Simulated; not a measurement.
# States layer by layer in In₂Te₂ bilayer

The density of states of In₂Te₂ bilayer, projected onto the atoms of each layer (LDA, 12 × 12 k-points in the plane). Symbols along the top name the layers, the dashed line is the valence edge. The brightest or darkest 1 % of values share one colour.

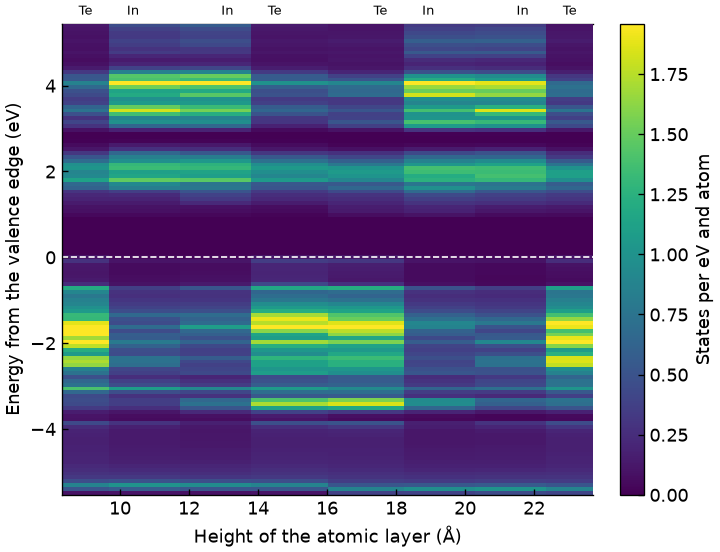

On this mesh of k-points the gap is 0.96 eV, and no layer has states in it. In the top 1 eV of the valence band the Te layers at 9.0 and 14.5 Å have the most states per atom (0.43 per eV), in the lowest 1 eV of the conduction band the In layer at 18.9 Å (0.59). Spin–orbit coupling is left out. The sheet is a model: the run doesn't tell whether it can be made.

Values given without a source come from calculations.

The run (SCF, bands and DOS, LDA, InTe, 8 atoms, k-mesh 12×12×1, cutoff 420 eV) took 45 s on 4 threads of Intel Xeon Platinum 8375C at 2.90GHz (Ice Lake), shared host.
